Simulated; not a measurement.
# Single-point calculation, with input and output: ZrAg$_{3}$

- system: ZrAg$_{3}$ (4 atoms in the cell)
- method: DFT PBE, scalar-relativistic, plane waves, PAW, no spin polarisation

The structure was built on a prototype by a generator; it need not be a known phase. It belongs to a series of runs on one base structure; here: strain e2 = +0.03, atoms carried along. Figures and captions count atoms from 1; the log counts them from 0 in places.

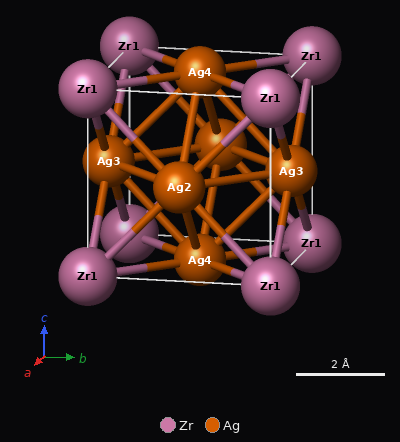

**Figure 1.** The structure (ball-and-stick view of the cell of the calculation, set on other vectors, seen slightly off an axis; atoms are numbered from 1 in the order of the input). An atom can appear more than once, as a periodic image. Near neighbours in the periodic cell (some may lie outside the picture): Zr has 12 Ag at 3.02 to 3.07 Å; Ag has 8 Ag at 3.02 to 3.07 Å and 4 Zr at 3.02 to 3.07 Å.

**Input file**
```yaml
crystal:
  lattice:
    - [4.2726351013, 0.0, 0.0]
    - [0.0, 4.4008141543, 0.0]
    - [0.0, 0.0, 4.2726351013]
  atoms:
    - { symbol: Zr, position: [0.0, 0.0, 0.0] }
    - { symbol: Ag, position: [0.0, 0.5, 0.5] }
    - { symbol: Ag, position: [0.5, 0.5, 0.0] }
    - { symbol: Ag, position: [0.5, 0.0, 0.5] }
basis:
  ecutwfc: 420
  ecutrho_ratio: 4
kpoints:
  mp_grid: { grid: [8, 8, 8] }
hamiltonian:
  xc: pbe
scf:
  occupations: { method: gaussian, width: 0.05 }
output:
  forces: true
  stress: true
  eigenvalues: true
```

Run on 2 threads of Arm Neoverse V2, 24 GiB of memory available, shared host.

Command:
```bash
dft run input.yaml --threads 2 --pin off --max-ram 2662MiB --backend cpu --events-out ev --progress --plain --runs-dir out
```

**Output**
```
Engine: dft, aarch64-unknown-linux-gnu
Pseudopotentials: kind: paw
Pseudopotential: Zr, paw, valence charge 12, recommended cutoff 420 eV (normal), Zr.paw
Pseudopotential: Ag, paw, valence charge 19, recommended cutoff 420 eV (normal), Ag.paw
Functional definition: PBE
  parameter kappa = 0.804
  parameter beta = 0.06672455060314922
  exchange = pbe_x(kappa = kappa, mu = beta*pi^2/3)
  correlation = pbe_c(beta = beta)
Crystal: 4 atoms, lattice volume = 80.339 Å³
Basis set: ecut = 420 eV, 1583 PW (Γ), exchange–correlation on 60×60×60 points (8 copies of the dense FFT grid, shifted against one another)
Bands: 42, of which v1, the nominal top of the filled ones, is band 35 counted from 1 (34 counted from 0)
Symmetry: 16 space group operations
Space group: P4/mmm (ITA 123), of the structure as read, at distance tolerance 4.3e-5 Å
k-points: 75 of 512
Non-local potential: Zr, projectors of the file, l = 0: 3, l = 1: 2, l = 2: 2, l = 3: 2
Non-local potential: Ag, projectors of the file, l = 0: 3, l = 1: 2, l = 2: 2, l = 3: 1
PAW form: soft (Blöchl's): semilocal exchange-correlation on the pseudo side does not see the compensation charge
PAW one-centre angular grid: Zr, 590 points (default); XC on 64 Gauss nodes
PAW one-centre angular grid: Ag, 590 points (default); XC on 64 Gauss nodes
Initial density: superposition of atomic densities (neutral atoms: chi_scale 0, normalization atom), corrected by the library's trained network
Initial wavefunctions: pseudopotential atomic-orbital guess
Functional: x = pbe(κ = 0.804, μ = 0.2195149727645171), c = pbe(β = 0.06672455060314922)
SCF iter   1: F=—  HF=-26954.746676 eV  |F-HF|=—  |Δ(HF+E_count)|=         —  Δρ=4.52e-3  dr2=4.98e-2  ethr=1.77e-3  ⟨swp⟩=5.5  Hψ=9799  notcnv=0  defer=9
preconditioner: auto → Kerker (q_TF=auto, 2.660 Å⁻¹)  [metal: Δε(μ)=0.004 eV  Ē_g=7.129 eV  σ=0.050 eV  W_gap=0.05  n_scr=26 (ndim 8)  ℏωp=25.2 eV  f_vac=0.000  D(μ)=7.86/eV (n_scr^D=92)]
SCF iter   2: F=—  HF=-26954.740125 eV  |F-HF|=—  |Δ(HF+E_count)|=   6.55e-3  Δρ=2.21e-3  dr2=1.15e-2  ethr=7.22e-5  ⟨swp⟩=1.5  Hψ=3843  notcnv=0  defer=51
SCF iter   3: F=—  HF=-26954.737572 eV  |F-HF|=—  |Δ(HF+E_count)|=   2.55e-3  Δρ=8.36e-4  dr2=1.66e-3  ethr=1.67e-5  ⟨swp⟩=2.0  Hψ=3620  notcnv=0  defer=51
SCF iter   4: F=—  HF=-26954.737137 eV  |F-HF|=—  |Δ(HF+E_count)|=   4.36e-4  Δρ=3.69e-4  dr2=2.36e-4  ethr=2.41e-6  ⟨swp⟩=2.0  Hψ=3804  notcnv=0  defer=51
SCF iter   5: F=—  HF=-26954.737076 eV  |F-HF|=—  |Δ(HF+E_count)|=   6.05e-5  Δρ=1.37e-4  dr2=1.86e-5  ethr=3.42e-7  ⟨swp⟩=2.0  Hψ=4380  notcnv=0  defer=51
SCF iter   6: F=—  HF=-26954.737091 eV  |F-HF|=—  |Δ(HF+E_count)|=   1.46e-5  Δρ=6.01e-5  dr2=2.93e-6  ethr=2.70e-8  ⟨swp⟩=2.0  Hψ=5365  notcnv=0  defer=51
SCF iter   7: F=—  HF=-26954.737091 eV  |F-HF|=—  |Δ(HF+E_count)|=   2.55e-7  Δρ=2.03e-5  dr2=3.50e-7  ethr=4.24e-9  ⟨swp⟩=2.0  Hψ=5330  notcnv=0  defer=51
SCF iter   8: F=-26954.737091 eV  HF=-26954.737091 eV  |F-HF|=1.30e-9  |Δ(HF+E_count)|=   6.57e-8  Δρ=4.60e-6  dr2=1.62e-8  ethr=1.45e-10  ⟨swp⟩=8.0  Hψ=11412  notcnv=0
SCF 1 converged in 8 iterations: F = -26954.737091 eV  dr2 = 1.62e-8
  greatest PAW one-centre occupation: 1.001 electrons in one spin orbital (limit 2), on the Ag atom at site 3 (counted from 0), in its partial waves of l = 0
SCF converged after 8 iterations
Free energy (F): -26954.737091 eV
Harris-Foulkes:  -26954.737091 eV  (|F-HF|=1.30e-9)
Internal energy: -26954.725807 eV  (E = F + TS)
E sigma→0 (E₀):  -26954.731449 eV
Entropy (-TS):   -0.011284 eV (-2.821 meV/atom)
Fermi energy:    14.986674 eV
--- Per-component energies (eV) ---
  E_band       = -932.970664
  E_kinetic    = 1908.728495
  E_local      = -8174.544597  (includes V_loc(G=0)·N_el)
  E_nonlocal   = 316.252075
  E_hartree    = 3610.563853
  E_xc         = -715.110387
  E_vxc        = -894.000918  (∫ρ·V_xc dr)
  E_paw        = -14656.905943  (= ΣΔE_a)
  E_vpaw       = -1310.528833  (= ΣTr[D̂ρ^β])
  E_aug_tail   = 0.000940  (compensation charges beyond the density's cutoff)
  E_ewald      = -9243.710244
  E_smearing   = -0.011284  (= −TS)
  E_closure    = -0.000000  (closes the sum)
  Σ components = -26954.737091   (vs F -26954.737091, Δ=0.00e0)
--- Forces (eV/Å), atoms counted from 1 ---
  atom   1  Zr    -0.00000000    -0.00000000     0.00000000
  atom   2  Ag     0.00000000     0.00000000     0.00000000
  atom   3  Ag    -0.00000000    -0.00000000     0.00000000
  atom   4  Ag     0.00000000    -0.00000000     0.00000000
  max |Σ_I F_I| component: 2.18e-28 eV/Å
--- Stress (GPa, compression-positive) ---
       -2.875713       0.000000      -0.000000
        0.000000      -2.237654       0.000000
       -0.000000       0.000000      -2.875713
  P = ⅓ Tr σ = -2.6630 GPa (-26.630 kbar)
--- Band table (eV; the first three rows and the last of 75) ---
  k-point 0: bands = ["-77.0891", "-77.0025", "-76.9969", "-40.6013", "-40.6013", "-40.5181", "-40.5081", "-40.5081", "-40.4989", "-40.4370", "-40.3747", "-40.3747", "-34.9372", "-12.8980", "-12.8980", "-12.8939", "8.0469", "9.2207", "9.2435", "9.2792", "9.3567", "9.3685", "9.3685", "10.4604", "10.6216", "10.6216", "11.2583", "11.4025", "11.6168", "11.8650", "11.8650", "11.9878", "15.3931", "15.5258", "16.3636", "16.8050", "16.8050", "17.0504", "17.0504", "17.1462", "22.0745", "22.5245"]
  k-point 1: bands = ["-77.0890", "-77.0023", "-76.9971", "-40.6013", "-40.6012", "-40.5171", "-40.5076", "-40.5076", "-40.4992", "-40.4376", "-40.3755", "-40.3752", "-34.9369", "-12.9026", "-12.8982", "-12.8941", "8.2039", "9.2822", "9.3264", "9.3423", "9.4084", "9.4217", "9.4295", "10.4917", "10.5773", "10.6441", "11.2490", "11.3675", "11.5640", "11.7219", "11.8393", "11.8651", "14.9735", "15.3898", "15.9371", "16.2003", "16.6751", "17.0311", "17.6156", "17.8720", "21.6181", "22.3337"]
  k-point 2: bands = ["-77.0890", "-77.0017", "-76.9977", "-40.6012", "-40.6008", "-40.5145", "-40.5066", "-40.5063", "-40.5002", "-40.4392", "-40.3775", "-40.3765", "-34.9363", "-12.9138", "-12.8989", "-12.8945", "8.6518", "9.4330", "9.5122", "9.5203", "9.5626", "9.6078", "9.6105", "10.4547", "10.5675", "10.6940", "11.1639", "11.3273", "11.3701", "11.4186", "11.4707", "11.8653", "13.7403", "15.2797", "15.3990", "15.5654", "16.5669", "16.9852", "18.5753", "18.8929", "20.7429", "22.2886"]
  k-point 74: bands = ["-77.0889", "-76.9997", "-76.9997", "-40.6049", "-40.6049", "-40.5318", "-40.4984", "-40.4984", "-40.4780", "-40.4646", "-40.3900", "-40.3538", "-34.9350", "-12.9189", "-12.9189", "-12.9069", "9.1659", "9.3270", "9.3270", "9.3477", "10.2438", "10.2438", "10.2986", "10.6445", "10.6652", "10.7521", "10.7521", "10.8455", "11.6748", "11.7252", "11.7252", "14.5211", "14.6837", "14.6837", "14.7538", "14.9242", "14.9429", "14.9429", "17.0301", "17.0350", "20.0595", "20.4737"]
```

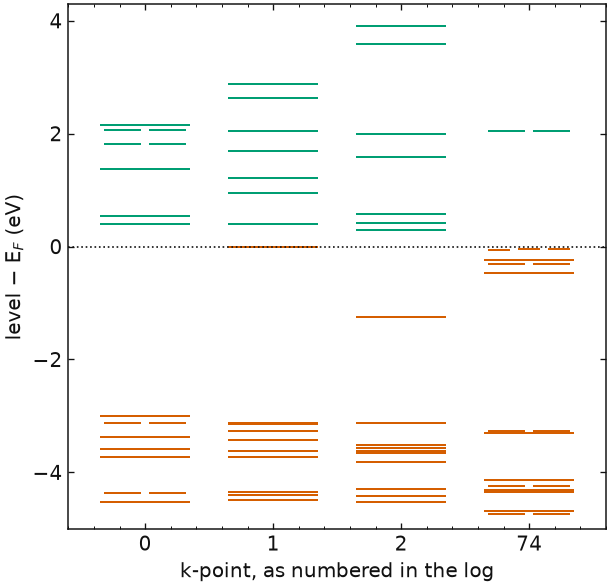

**Figure 2.** Kohn–Sham levels near the Fermi level (dotted) at the few k-points that the log prints; levels within 0.02 eV of each other stand side by side. The system is metallic on the full mesh.

**Results in brief**

- outcome: converged
- space group (tolerance 0.01 Å): P4/mmm (123)
- electrons treated: 69
- free energy: −26954.7371 eV
- Fermi energy: 14.987 eV
- gap on the k-point mesh: none (metallic)
- pressure: −2.66 GPa
- largest force (length of the vector): under 0.001 eV/Å
- wall time: 5.5 s (CPU time 11 s)
- peak memory: 0.47 GiB
